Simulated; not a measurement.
# Relaxation around Na on the C site in C

Na on the C site in C, a crystal with space group Fd3̄m: charge state −1, in a supercell of 128 atoms whose total spin moment was set to 2 μB. The atoms were relaxed with PBEsol.

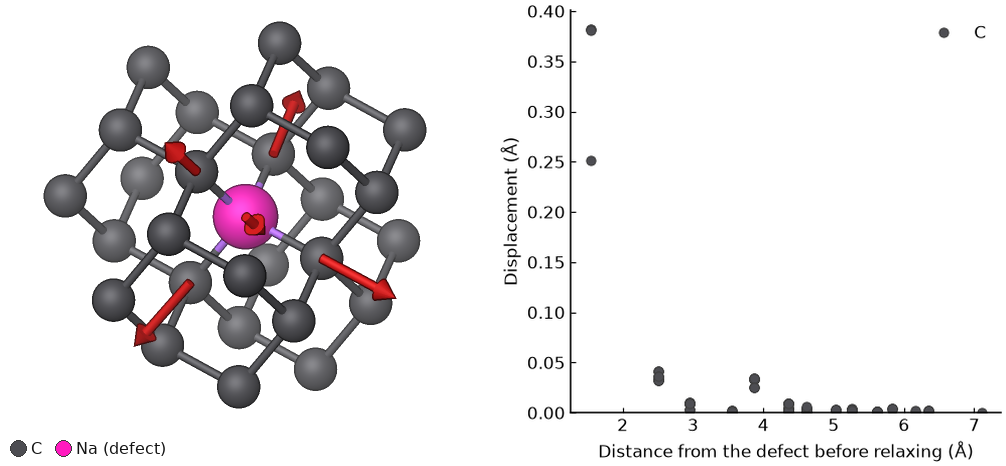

Left: the surroundings of the defect before relaxing, with arrows 4 times as long as the displacements. Right: how far each other atom moves.

The nearest neighbours of the Na atom are four C. Their distance from it grows from 1.54 to 1.89 Å on average. They don't all do so alike: afterwards they lie between 1.87 and 1.95 Å away. Na itself leaves the site's centre by 0.16 Å. The largest displacement of another atom is 0.38 Å; beyond 5.0 Å, half the shortest distance between a defect and its periodic image, no atom moves by more than 0.01 Å.

Cost of the run (relaxation of atoms, PBEsol, spin-polarised, NaC127, 128 atoms, charge -1, k-mesh 1×1×1, cutoff 420 eV): 7.7 min of wall time on 4 threads of Arm Neoverse V2, shared host.
